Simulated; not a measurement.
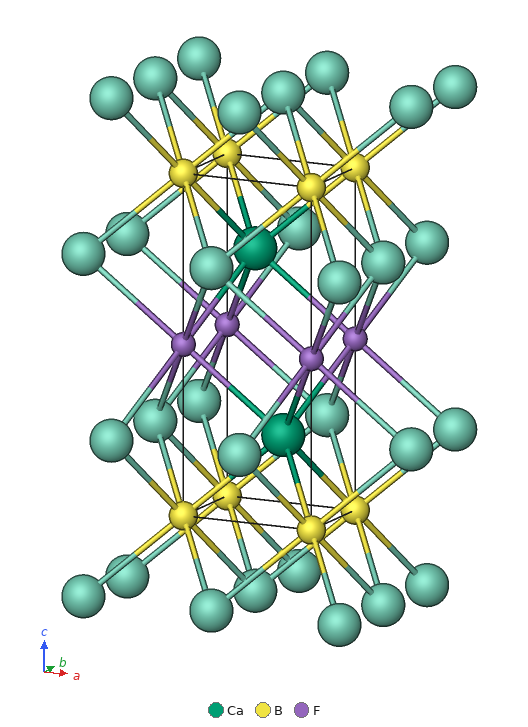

We look at a ball-and-stick model of the crystal slightly off an axis. One conventional unit cell is framed, with atoms on its boundary repeated. Atoms of adjacent cells appear where they bond to atoms in the box, in fainter colours. Cell: a = 3.57 Å, b = 3.57 Å, c = 6.88 Å, α = 90.00°, β = 90.00°, γ = 120.00°.

Origin of the cell: a structure type filled with these elements by a generator (whether the compound takes this form wasn't checked). Earlier steps of the study may have refined or changed the cell and positions. A calculation with the program used it as input.

### Give a description of the structure.

It has the composition Ca₂BF. Space group P-3m1 (No. 164), lattice primitive hexagonal. Cell content 2 Ca, 1 B, 1 F; Z = 1. Ca is linked to three B and three F in a trigonal prismatic arrangement (about 2.7 Å to B, 2.7 Å to F). B is coordinated by six Ca in a distorted octahedral arrangement at about 2.7 Å. F is linked to six Ca in a distorted octahedral arrangement at about 2.7 Å. The bonds build a three-dimensional framework.

Method used: unnamed code, DFT PBE, scalar-relativistic, plane waves, PAW. It ran with a 420 eV plane-wave basis, a 15×15×8 k-point grid, Gaussian smearing of 0.1 eV, no spin polarisation.

### What does the calculation say: metal or gapped?

A metal: bands cross the Fermi level.

### How charged are the atoms, by the Bader scheme?

Ca +1.30 e; B -1.67 e; F -0.93 e.

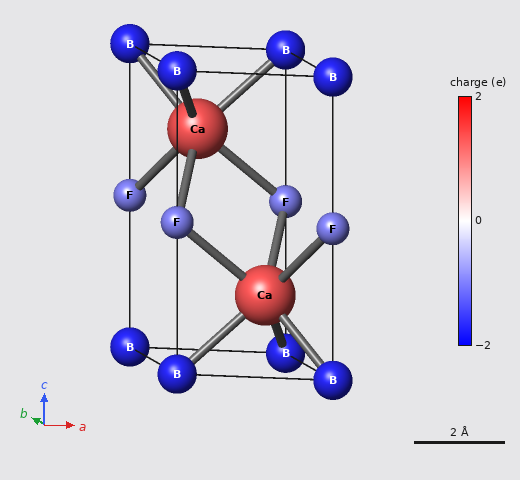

The atoms coloured by those charges. The run's cell of 4 atoms is drawn.

### Do the forces and the stress vanish for this geometry?

Yes. All forces vanish to within 0.01 eV/Å. The pressure is 0.0 GPa, close to zero.

The PBE single point behind this (4 atoms in its input) took 65 s on one thread of Arm Neoverse V1, with a peak memory of 0.62 GiB. Command: `dft run input.yaml --threads 1 --pin off --max-ram 2048MiB --backend cpu --events-out ev --progress --plain --runs-dir out`. The host was shared with other jobs. The program was a development build.
